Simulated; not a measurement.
**Run report: HfPNH5F3, molecular dynamics (part 1 of 3)**

The run: molecular dynamics of HfPNH5F3. Method and program: RKS PBE0-D4/def2-SVP.

It belongs to a series of runs on one base structure; here: dynamics from the highest image of the converged band. Figures and captions count atoms from 1; the log counts them from 0 in places.

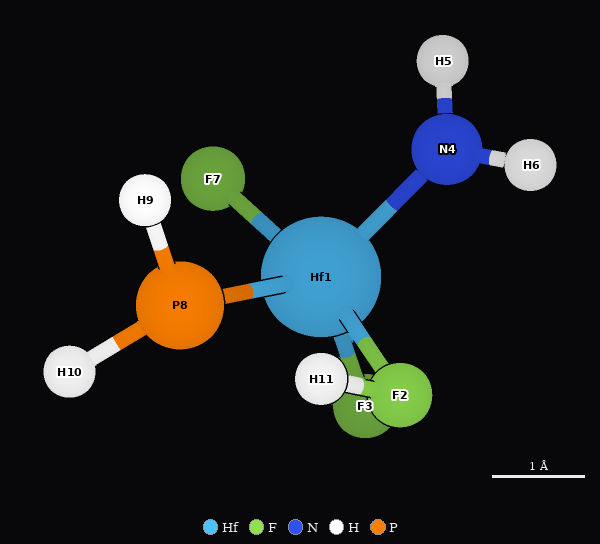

**Figure 1.** The starting structure (ball-and-stick view, seen at a tilt; atoms are numbered from 1 in the order of the input). Sticks mark near contacts. Bond lengths as drawn: F–H 1.12 Å, F–Hf 1.91 to 2.22 Å, Hf–N 2.01 Å, Hf–P 2.71 Å, H–N 1.02 Å and H–P 1.41 Å.

Input file:
```yaml
crystal:
  periodic: [false, false, false]
  atoms:
    - { symbol: Hf, position_ang: [-0.475705, 0.003866, -0.22002] }
    - { symbol: F, position_ang: [-0.173281, 0.840523, 1.817249] }
    - { symbol: F, position_ang: [1.372201, -0.511761, -0.124218] }
    - { symbol: "N", position_ang: [-0.930818, 1.858771, -0.854993] }
    - { symbol: H, position_ang: [-1.372471, 2.057373, -1.75126] }
    - { symbol: H, position_ang: [-0.609608, 2.732207, -0.442457] }
    - { symbol: F, position_ang: [-1.12178, -0.99498, -1.713459] }
    - { symbol: P, position_ang: [-2.368698, -0.667505, 1.59923] }
    - { symbol: H, position_ang: [-3.713096, -0.327263, 1.333342] }
    - { symbol: H, position_ang: [-2.458136, -2.010992, 2.028272] }
    - { symbol: H, position_ang: [-1.130907, 0.400762, 2.199611] }
basis:
  gaussian: { orbitals: def2-SVP }
hamiltonian:
  xc: pbe0
  dispersion: d4
md:
  timestep: 0.5
  n_steps: 200
  ensemble: nve
  temperature: 300.0
  initial_velocities: maxwell_boltzmann
  seed: 4003
```

Machine: 4 threads of AMD EPYC (Zen 5), 32 GiB of memory available, shared host.

Launch command:
```bash
dft run input.yaml --threads 4 --pin off --max-ram 5120MiB --backend cpu --events-out ev --progress --plain --runs-dir out
```

Output:
```
Engine: dft, x86_64-unknown-linux-gnu
Functional definition: PBE0
  parameter a = 0.25
  parameter kappa = 0.804
  parameter beta = 0.06672455060314922
  exchange = (1 - a)*pbe_x(kappa = kappa, mu = beta*pi^2/3) + a*exact_x
  correlation = pbe_c(beta = beta)
1367 factors; integrals over basis functions are off by at most 3.2e-4 eV
mean field evaluation 1: about -20289.6149 eV, gradient 7.5e1 eV
mean field evaluation 2: about -20252.2832 eV, gradient 1.5e2 eV
mean field evaluation 4: about -20299.8857 eV, gradient 6.7e0 eV
mean field evaluation 8: about -20300.0207 eV, gradient 4.1e-1 eV
mean field evaluation 16: about -20300.0211 eV, gradient 1.8e-4 eV
mean field -20300.02112183 eV, -746.0120163789 hartree, gradient 4.1e-5 eV, S^2 0.000000; 0 other end points of the search recorded, 0 dependent functions left out
the calculation of the forces begins
reference -20300.02118193 eV, -746.0120185873 hartree; 33, 33 occupied and 98, 98 virtual orbitals, 1367 factors
md step     0: t =     0.00 fs  T =   300.0 K  F+E_penalty+E_count = -20300.21902326 eV  E_kin = 0.349002 eV  conserved = -20299.87002126 eV  (29 SCF iters)
these checks for a lower state are left out or cut short: starts, cluster_reference, orbital_swaps, neighbouring_geometries, increment
1367 factors; integrals over basis functions are off by at most 3.2e-4 eV
mean field -20300.01911718 eV, -746.0119427090 hartree, gradient 1.6e-5 eV, S^2 0.000000; 0 other end points of the search recorded, 0 dependent functions left out
the calculation of the forces begins
reference -20300.01917731 eV, -746.0119449189 hartree; 33, 33 occupied and 98, 98 virtual orbitals, 1367 factors
md step     1: t =     0.50 fs  T =   298.5 K  F+E_penalty+E_count = -20300.21719350 eV  E_kin = 0.347249 eV  conserved = -20299.86994469 eV  (32 SCF iters, 3 dispersion substeps)
[... from here on the SCF iterations and repeated set-up lines of each step are left out, up to the last step ...]
md step     2: t =     1.00 fs  T =   293.7 K  F+E_penalty+E_count = -20300.21152435 eV  E_kin = 0.341688 eV  conserved = -20299.86983675 eV  (32 SCF iters, 3 dispersion substeps)
md step     3: t =     1.50 fs  T =   287.0 K  F+E_penalty+E_count = -20300.20355435 eV  E_kin = 0.333836 eV  conserved = -20299.86971826 eV  (32 SCF iters, 3 dispersion substeps)
md step     4: t =     2.00 fs  T =   279.7 K  F+E_penalty+E_count = -20300.19501020 eV  E_kin = 0.325390 eV  conserved = -20299.86961974 eV  (32 SCF iters, 3 dispersion substeps)
md step     5: t =     2.50 fs  T =   273.2 K  F+E_penalty+E_count = -20300.18733948 eV  E_kin = 0.317776 eV  conserved = -20299.86956388 eV  (32 SCF iters, 3 dispersion substeps)
md step     6: t =     3.00 fs  T =   268.0 K  F+E_penalty+E_count = -20300.18136552 eV  E_kin = 0.311814 eV  conserved = -20299.86955191 eV  (32 SCF iters, 3 dispersion substeps)
md step     7: t =     3.50 fs  T =   264.5 K  F+E_penalty+E_count = -20300.17725515 eV  E_kin = 0.307690 eV  conserved = -20299.86956558 eV  (32 SCF iters, 3 dispersion substeps)
md step     8: t =     4.00 fs  T =   262.4 K  F+E_penalty+E_count = -20300.17479778 eV  E_kin = 0.305220 eV  conserved = -20299.86957803 eV  (32 SCF iters, 3 dispersion substeps)
md step     9: t =     4.50 fs  T =   261.5 K  F+E_penalty+E_count = -20300.17381685 eV  E_kin = 0.304247 eV  conserved = -20299.86956992 eV  (32 SCF iters, 3 dispersion substeps)
md step    10: t =     5.00 fs  T =   262.1 K  F+E_penalty+E_count = -20300.17447208 eV  E_kin = 0.304933 eV  conserved = -20299.86953933 eV  (32 SCF iters, 3 dispersion substeps)
md step    11: t =     5.50 fs  T =   264.6 K  F+E_penalty+E_count = -20300.17730396 eV  E_kin = 0.307804 eV  conserved = -20299.86950017 eV  (32 SCF iters, 3 dispersion substeps)
md step    12: t =     6.00 fs  T =   269.5 K  F+E_penalty+E_count = -20300.18302873 eV  E_kin = 0.313553 eV  conserved = -20299.86947528 eV  (31 SCF iters, 3 dispersion substeps)
md step    13: t =     6.50 fs  T =   277.4 K  F+E_penalty+E_count = -20300.19219628 eV  E_kin = 0.322710 eV  conserved = -20299.86948586 eV  (31 SCF iters, 3 dispersion substeps)
md step    14: t =     7.00 fs  T =   288.2 K  F+E_penalty+E_count = -20300.20486665 eV  E_kin = 0.335323 eV  conserved = -20299.86954383 eV  (31 SCF iters, 3 dispersion substeps)
md step    15: t =     7.50 fs  T =   301.5 K  F+E_penalty+E_count = -20300.22043516 eV  E_kin = 0.350791 eV  conserved = -20299.86964406 eV  (31 SCF iters, 3 dispersion substeps)
md step    16: t =     8.00 fs  T =   316.3 K  F+E_penalty+E_count = -20300.23770866 eV  E_kin = 0.367945 eV  conserved = -20299.86976414 eV  (31 SCF iters, 3 dispersion substeps)
md step    17: t =     8.50 fs  T =   331.3 K  F+E_penalty+E_count = -20300.25526572 eV  E_kin = 0.385403 eV  conserved = -20299.86986224 eV  (31 SCF iters, 3 dispersion substeps)
md step    18: t =     9.00 fs  T =   345.7 K  F+E_penalty+E_count = -20300.27208333 eV  E_kin = 0.402196 eV  conserved = -20299.86988773 eV  (30 SCF iters, 3 dispersion substeps)
md step    19: t =     9.50 fs  T =   359.7 K  F+E_penalty+E_count = -20300.28828120 eV  E_kin = 0.418483 eV  conserved = -20299.86979810 eV  (31 SCF iters, 3 dispersion substeps)
md step    20: t =    10.00 fs  T =   374.9 K  F+E_penalty+E_count = -20300.30570614 eV  E_kin = 0.436120 eV  conserved = -20299.86958568 eV  (31 SCF iters, 3 dispersion substeps)
md step    21: t =    10.50 fs  T =   394.3 K  F+E_penalty+E_count = -20300.32797385 eV  E_kin = 0.458674 eV  conserved = -20299.86929942 eV  (31 SCF iters, 3 dispersion substeps)
md step    22: t =    11.00 fs  T =   421.7 K  F+E_penalty+E_count = -20300.35967275 eV  E_kin = 0.490629 eV  conserved = -20299.86904380 eV  (31 SCF iters, 3 dispersion substeps)
md step    23: t =    11.50 fs  T =   460.6 K  F+E_penalty+E_count = -20300.40478253 eV  E_kin = 0.535841 eV  conserved = -20299.86894189 eV  (31 SCF iters, 3 dispersion substeps)
md step    24: t =    12.00 fs  T =   512.1 K  F+E_penalty+E_count = -20300.46487239 eV  E_kin = 0.595797 eV  conserved = -20299.86907533 eV  (30 SCF iters, 3 dispersion substeps)
md step    25: t =    12.50 fs  T =   574.7 K  F+E_penalty+E_count = -20300.53796472 eV  E_kin = 0.668532 eV  conserved = -20299.86943301 eV  (30 SCF iters, 3 dispersion substeps)
md step    26: t =    13.00 fs  T =   643.7 K  F+E_penalty+E_count = -20300.61875600 eV  E_kin = 0.748841 eV  conserved = -20299.86991499 eV  (30 SCF iters, 3 dispersion substeps)
md step    27: t =    13.50 fs  T =   713.3 K  F+E_penalty+E_count = -20300.70014662 eV  E_kin = 0.829765 eV  conserved = -20299.87038179 eV  (31 SCF iters, 3 dispersion substeps)
md step    28: t =    14.00 fs  T =   777.6 K  F+E_penalty+E_count = -20300.77532789 eV  E_kin = 0.904606 eV  conserved = -20299.87072150 eV  (31 SCF iters, 3 dispersion substeps)
md step    29: t =    14.50 fs  T =   832.6 K  F+E_penalty+E_count = -20300.83946143 eV  E_kin = 0.968573 eV  conserved = -20299.87088793 eV  (31 SCF iters, 3 dispersion substeps)
md step    30: t =    15.00 fs  T =   876.3 K  F+E_penalty+E_count = -20300.89038204 eV  E_kin = 1.019483 eV  conserved = -20299.87089877 eV  (31 SCF iters, 3 dispersion substeps)
md step    31: t =    15.50 fs  T =   909.0 K  F+E_penalty+E_count = -20300.92833465 eV  E_kin = 1.057526 eV  conserved = -20299.87080854 eV  (31 SCF iters, 3 dispersion substeps)
md step    32: t =    16.00 fs  T =   932.2 K  F+E_penalty+E_count = -20300.95513789 eV  E_kin = 1.084459 eV  conserved = -20299.87067868 eV  (31 SCF iters, 3 dispersion substeps)
md step    33: t =    16.50 fs  T =   947.9 K  F+E_penalty+E_count = -20300.97323420 eV  E_kin = 1.102679 eV  conserved = -20299.87055554 eV  (31 SCF iters, 3 dispersion substeps)
md step    34: t =    17.00 fs  T =   958.0 K  F+E_penalty+E_count = -20300.98495865 eV  E_kin = 1.114497 eV  conserved = -20299.87046207 eV  (31 SCF iters, 3 dispersion substeps)
md step    35: t =    17.50 fs  T =   964.3 K  F+E_penalty+E_count = -20300.99216298 eV  E_kin = 1.121763 eV  conserved = -20299.87039959 eV  (31 SCF iters, 3 dispersion substeps)
md step    36: t =    18.00 fs  T =   967.7 K  F+E_penalty+E_count = -20300.99616592 eV  E_kin = 1.125808 eV  conserved = -20299.87035829 eV  (31 SCF iters, 3 dispersion substeps)
md step    37: t =    18.50 fs  T =   969.3 K  F+E_penalty+E_count = -20300.99789403 eV  E_kin = 1.127567 eV  conserved = -20299.87032658 eV  (31 SCF iters, 3 dispersion substeps)
md step    38: t =    19.00 fs  T =   969.4 K  F+E_penalty+E_count = -20300.99806066 eV  E_kin = 1.127762 eV  conserved = -20299.87029856 eV  (30 SCF iters, 3 dispersion substeps)
md step    39: t =    19.50 fs  T =   968.7 K  F+E_penalty+E_count = -20300.99723879 eV  E_kin = 1.126956 eV  conserved = -20299.87028292 eV  (31 SCF iters, 3 dispersion substeps)
md step    40: t =    20.00 fs  T =   967.4 K  F+E_penalty+E_count = -20300.99571485 eV  E_kin = 1.125412 eV  conserved = -20299.87030280 eV  (31 SCF iters, 3 dispersion substeps)
md step    41: t =    20.50 fs  T =   965.1 K  F+E_penalty+E_count = -20300.99315040 eV  E_kin = 1.122769 eV  conserved = -20299.87038098 eV  (31 SCF iters, 3 dispersion substeps)
md step    42: t =    21.00 fs  T =   960.8 K  F+E_penalty+E_count = -20300.98825569 eV  E_kin = 1.117734 eV  conserved = -20299.87052183 eV  (32 SCF iters, 3 dispersion substeps)
md step    43: t =    21.50 fs  T =   952.5 K  F+E_penalty+E_count = -20300.97873411 eV  E_kin = 1.108031 eV  conserved = -20299.87070348 eV  (32 SCF iters, 3 dispersion substeps)
md step    44: t =    22.00 fs  T =   937.6 K  F+E_penalty+E_count = -20300.96164377 eV  E_kin = 1.090763 eV  conserved = -20299.87088029 eV  (32 SCF iters, 3 dispersion substeps)
md step    45: t =    22.50 fs  T =   913.9 K  F+E_penalty+E_count = -20300.93413714 eV  E_kin = 1.063144 eV  conserved = -20299.87099346 eV  (32 SCF iters, 3 dispersion substeps)
md step    46: t =    23.00 fs  T =   879.7 K  F+E_penalty+E_count = -20300.89438677 eV  E_kin = 1.023398 eV  conserved = -20299.87098897 eV  (32 SCF iters, 3 dispersion substeps)
md step    47: t =    23.50 fs  T =   835.2 K  F+E_penalty+E_count = -20300.84243259 eV  E_kin = 0.971601 eV  conserved = -20299.87083184 eV  (32 SCF iters, 3 dispersion substeps)
md step    48: t =    24.00 fs  T =   782.4 K  F+E_penalty+E_count = -20300.78072197 eV  E_kin = 0.910205 eV  conserved = -20299.87051742 eV  (32 SCF iters, 3 dispersion substeps)
md step    49: t =    24.50 fs  T =   725.6 K  F+E_penalty+E_count = -20300.71416184 eV  E_kin = 0.844082 eV  conserved = -20299.87008001 eV  (32 SCF iters, 3 dispersion substeps)
md step    50: t =    25.00 fs  T =   670.4 K  F+E_penalty+E_count = -20300.64955117 eV  E_kin = 0.779953 eV  conserved = -20299.86959848 eV  (32 SCF iters, 3 dispersion substeps)
md step    51: t =    25.50 fs  T =   623.4 K  F+E_penalty+E_count = -20300.59435662 eV  E_kin = 0.725176 eV  conserved = -20299.86918071 eV  (32 SCF iters, 3 dispersion substeps)
md step    52: t =    26.00 fs  T =   589.8 K  F+E_penalty+E_count = -20300.55504787 eV  E_kin = 0.686116 eV  conserved = -20299.86893176 eV  (31 SCF iters, 3 dispersion substeps)
md step    53: t =    26.50 fs  T =   573.0 K  F+E_penalty+E_count = -20300.53549240 eV  E_kin = 0.666581 eV  conserved = -20299.86891096 eV  (31 SCF iters, 3 dispersion substeps)
md step    54: t =    27.00 fs  T =   573.3 K  F+E_penalty+E_count = -20300.53605154 eV  E_kin = 0.666949 eV  conserved = -20299.86910273 eV  (31 SCF iters, 3 dispersion substeps)
md step    55: t =    27.50 fs  T =   588.3 K  F+E_penalty+E_count = -20300.55379417 eV  E_kin = 0.684368 eV  conserved = -20299.86942635 eV  (31 SCF iters, 3 dispersion substeps)
md step    56: t =    28.00 fs  T =   613.7 K  F+E_penalty+E_count = -20300.58370811 eV  E_kin = 0.713933 eV  conserved = -20299.86977503 eV  (32 SCF iters, 3 dispersion substeps)
md step    57: t =    28.50 fs  T =   644.9 K  F+E_penalty+E_count = -20300.62031763 eV  E_kin = 0.750254 eV  conserved = -20299.87006323 eV  (29 SCF iters, 3 dispersion substeps)
md step    58: t =    29.00 fs  T =   678.0 K  F+E_penalty+E_count = -20300.65899818 eV  E_kin = 0.788744 eV  conserved = -20299.87025390 eV  (32 SCF iters, 3 dispersion substeps)
md step    59: t =    29.50 fs  T =   710.2 K  F+E_penalty+E_count = -20300.69657709 eV  E_kin = 0.826219 eV  conserved = -20299.87035815 eV  (31 SCF iters, 3 dispersion substeps)
md step    60: t =    30.00 fs  T =   740.0 K  F+E_penalty+E_count = -20300.73124935 eV  E_kin = 0.860846 eV  conserved = -20299.87040363 eV  (31 SCF iters, 3 dispersion substeps)
md step    61: t =    30.50 fs  T =   766.6 K  F+E_penalty+E_count = -20300.76218663 eV  E_kin = 0.891773 eV  conserved = -20299.87041375 eV  (31 SCF iters, 3 dispersion substeps)
md step    62: t =    31.00 fs  T =   789.8 K  F+E_penalty+E_count = -20300.78919236 eV  E_kin = 0.918795 eV  conserved = -20299.87039703 eV  (31 SCF iters, 3 dispersion substeps)
md step    63: t =    31.50 fs  T =   809.9 K  F+E_penalty+E_count = -20300.81255924 eV  E_kin = 0.942206 eV  conserved = -20299.87035342 eV  (31 SCF iters, 3 dispersion substeps)
md step    64: t =    32.00 fs  T =   827.6 K  F+E_penalty+E_count = -20300.83304083 eV  E_kin = 0.962753 eV  conserved = -20299.87028740 eV  (31 SCF iters, 3 dispersion substeps)
md step    65: t =    32.50 fs  T =   843.7 K  F+E_penalty+E_count = -20300.85175735 eV  E_kin = 0.981543 eV  conserved = -20299.87021407 eV  (31 SCF iters, 3 dispersion substeps)
md step    66: t =    33.00 fs  T =   859.4 K  F+E_penalty+E_count = -20300.86993721 eV  E_kin = 0.999780 eV  conserved = -20299.87015770 eV  (31 SCF iters, 3 dispersion substeps)
md step    67: t =    33.50 fs  T =   875.4 K  F+E_penalty+E_count = -20300.88852428 eV  E_kin = 1.018381 eV  conserved = -20299.87014311 eV  (31 SCF iters, 3 dispersion substeps)
md step    68: t =    34.00 fs  T =   891.9 K  F+E_penalty+E_count = -20300.90777748 eV  E_kin = 1.037590 eV  conserved = -20299.87018785 eV  (31 SCF iters, 3 dispersion substeps)
md step    69: t =    34.50 fs  T =   908.3 K  F+E_penalty+E_count = -20300.92699416 eV  E_kin = 1.056699 eV  conserved = -20299.87029504 eV  (31 SCF iters, 3 dispersion substeps)
md step    70: t =    35.00 fs  T =   923.2 K  F+E_penalty+E_count = -20300.94445849 eV  E_kin = 1.074005 eV  conserved = -20299.87045308 eV  (31 SCF iters, 3 dispersion substeps)
md step    71: t =    35.50 fs  T =   934.4 K  F+E_penalty+E_count = -20300.95764803 eV  E_kin = 1.087017 eV  conserved = -20299.87063084 eV  (31 SCF iters, 3 dispersion substeps)
md step    72: t =    36.00 fs  T =   939.5 K  F+E_penalty+E_count = -20300.96371536 eV  E_kin = 1.092930 eV  conserved = -20299.87078578 eV  (31 SCF iters, 3 dispersion substeps)
md step    73: t =    36.50 fs  T =   936.4 K  F+E_penalty+E_count = -20300.96017477 eV  E_kin = 1.089307 eV  conserved = -20299.87086816 eV  (31 SCF iters, 3 dispersion substeps)
md step    74: t =    37.00 fs  T =   923.9 K  F+E_penalty+E_count = -20300.94568328 eV  E_kin = 1.074847 eV  conserved = -20299.87083595 eV  (31 SCF iters, 3 dispersion substeps)
md step    75: t =    37.50 fs  T =   902.6 K  F+E_penalty+E_count = -20300.92069210 eV  E_kin = 1.050024 eV  conserved = -20299.87066857 eV  (31 SCF iters, 3 dispersion substeps)
md step    76: t =    38.00 fs  T =   874.5 K  F+E_penalty+E_count = -20300.88771308 eV  E_kin = 1.017324 eV  conserved = -20299.87038861 eV  (29 SCF iters, 3 dispersion substeps)
md step    77: t =    38.50 fs  T =   843.2 K  F+E_penalty+E_count = -20300.85095530 eV  E_kin = 0.980895 eV  conserved = -20299.87005992 eV  (31 SCF iters, 3 dispersion substeps)
md step    78: t =    39.00 fs  T =   812.8 K  F+E_penalty+E_count = -20300.81532721 eV  E_kin = 0.945556 eV  conserved = -20299.86977140 eV  (31 SCF iters, 3 dispersion substeps)
md step    79: t =    39.50 fs  T =   786.9 K  F+E_penalty+E_count = -20300.78508356 eV  E_kin = 0.915483 eV  conserved = -20299.86960047 eV  (31 SCF iters, 3 dispersion substeps)
md step    80: t =    40.00 fs  T =   767.7 K  F+E_penalty+E_count = -20300.76265676 eV  E_kin = 0.893078 eV  conserved = -20299.86957893 eV  (31 SCF iters, 3 dispersion substeps)
md step    81: t =    40.50 fs  T =   755.2 K  F+E_penalty+E_count = -20300.74818582 eV  E_kin = 0.878506 eV  conserved = -20299.86967946 eV  (31 SCF iters, 3 dispersion substeps)
md step    82: t =    41.00 fs  T =   747.9 K  F+E_penalty+E_count = -20300.73993232 eV  E_kin = 0.870099 eV  conserved = -20299.86983318 eV  (31 SCF iters, 3 dispersion substeps)
md step    83: t =    41.50 fs  T =   743.9 K  F+E_penalty+E_count = -20300.73532122 eV  E_kin = 0.865354 eV  conserved = -20299.86996684 eV  (31 SCF iters, 3 dispersion substeps)
md step    84: t =    42.00 fs  T =   741.0 K  F+E_penalty+E_count = -20300.73206336 eV  E_kin = 0.862029 eV  conserved = -20299.87003388 eV  (31 SCF iters, 3 dispersion substeps)
```

Timing: the PBE0-D4/def2-SVP dynamics run behind this (11 atoms in its input) took 4.3 min on 4 threads of AMD EPYC 9R45 (Zen 5). The machine was shared with other jobs. The program was a development build.
